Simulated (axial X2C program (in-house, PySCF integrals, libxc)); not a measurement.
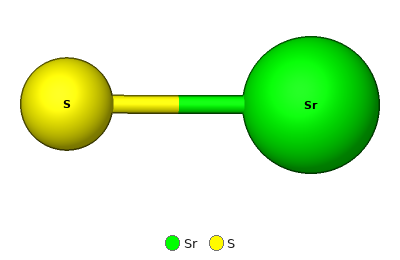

The molecule at the reference distance of 2.594 Å.

# Relativistic diatomic calculation, with input and output: SrS⁺

- system: SrS⁺, single determinant with Ω = 3/2.
- method: B3LYP, two-component X2C with atomic mean-field Coulomb and Gaunt terms, Sr dyall-cv3z, S dyall-av3z (cores contracted) (axial X2C program (in-house, PySCF integrals, libxc))

Input:
```
{"zs": [38, 16], "q": 1, "bas": ["dyall-cv3z", "dyall-av3z"], "levels": ["PBE0", "HF", "B3LYP"], "cc": true, "r0": 2.51, "thr": -2.0, "nmax": 90, "npts": 10, "nst": 2, "ntry": 6}
```

The line is the task of a batch: nuclear charges, charge, bases, the levels to run, a first guess of the distance and further settings. This report covers B3LYP with spin-orbit coupling. The log is that of the reference distance 2.594 Å.

Hardware: 1 CPU thread, shared host.

Launched within a batch (the task file carries these settings):
```bash
python <driver script> task.json out
```

The program's output:
```
two-component X2C + atomic mean field  B3LYP
basis functions 195  fitting functions 1000  grid points 5085
iter        total energy     max residual
   1      -3577.223234073     4.24e-02
   2      -3577.225081251     1.78e-03
   3      -3577.225092163     5.73e-04
   4      -3577.225097971     3.13e-04
   5      -3577.225098967     2.33e-05
   6      -3577.225098983     1.44e-05
   7      -3577.225098995     5.31e-06
   8      -3577.225098997     2.28e-06
converged
one-electron -5184.13101159  Coulomb 1615.90438264  exact exchange -25.79461196  xc functional -105.84412091  nuclear repulsion 124.03228382  atomic mean-field constant -1.39202100
```

The points of the curve:

| R (Å) | E (hartree) | dipole (D; origin at the first atom, positive when the second is positive) | highest filled (eV) | lowest empty (eV) |
| --- | --- | --- | --- | --- |
| 2.438 | −3577.218755 | −4.42 | −10.93 | −8.97 |
| 2.516 | −3577.223354 | −4.72 | −10.72 | −8.77 |
| 2.594 | −3577.225099 | −5.01 | −10.52 | −8.58 |
| 2.685 | −3577.224393 | −5.31 | −10.31 | −8.37 |
| 2.776 | −3577.221503 | −5.59 | −10.11 | −8.18 |

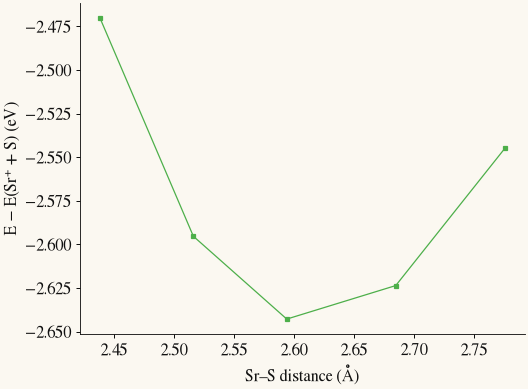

Energy at 5 bond lengths, for one set of occupations held fixed; the line joins the points. A polynomial of degree 3 through 5 points gives rₑ = 2.614 Å, ωₑ = 326.0 cm⁻¹ and Bₑ = 0.1052 cm⁻¹. The minimum lies 2.64 eV below Sr⁺ + S, each computed as one determinant at the same level.

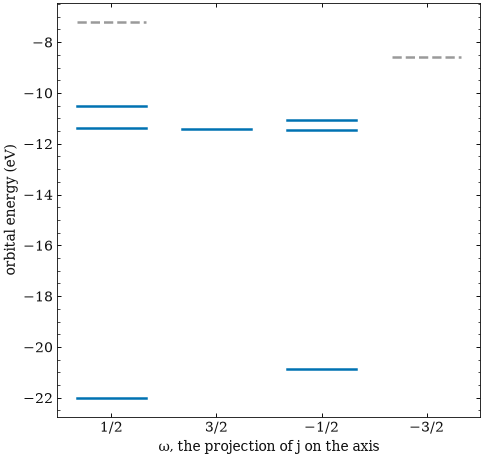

Orbital energies near the frontier at 2.59 Å, filled (solid) and empty (dashed). The highest filled spinor (1/2; 83 % S p, 11 % Sr d) lies at −10.52 eV, the lowest empty one (−3/2; 79 % S p, 15 % Sr d) at −8.58 eV.

Summary:

- outcome: converged
- bond length rₑ: 2.614 Å
- ωₑ: 326.0 cm⁻¹
- energy at the minimum: −3577.22517 hartree
- depth below the fragments: 2.64 eV
- wall time: 8.3 s

Remarks:

To bear in mind: 5 of the 10 points asked for were kept.
